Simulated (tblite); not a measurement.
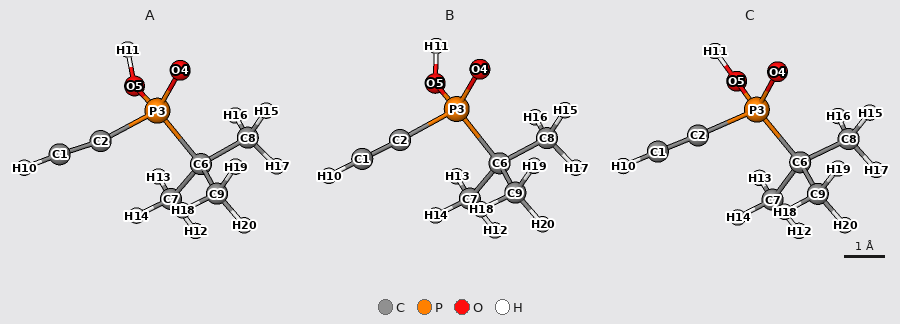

3 geometries from one relaxation of C$_{6}$H$_{11}$O$_{2}$P, in shuffled order. Style: ball-and-stick. Shown at a tilt.

Theory: GFN2-xTB geometry optimisation, gas phase in tblite. 

> Order the frames from highest to lowest energy.

C, A, B. They are steps 0, 24, 72, at +24.1 kJ/mol, +1.65 kJ/mol relative to the last. The energy falls by 24.1 kJ/mol in 72 geometry steps. H11 moves most after the best rigid fit: 0.57 Å. Largest moves by element: H 0.57 Å, C 0.22 Å, O 0.14 Å, P 0.03 Å. Some distances before and after: P3–C6 1.815 → 1.847 Å, P3–O4 1.493 → 1.466 Å, C6–C7 1.538 → 1.521 Å, C2–P3 1.798 → 1.783 Å. Among the angles between lasting bonds that change: C2–P3–O4 104.7° → 114.0°, C2–P3–C6 110.7° → 105.1°, P3–O5–H11 111.8° → 107.4°. Groups turn about P3–O5 by about 40°.

The GFN2-xTB geometry optimisation behind this (20 atoms in its input) needed 0.57 s (wall time) on one thread of Arm Neoverse V1, with a peak memory of 0.18 GiB. The host was shared with other jobs.
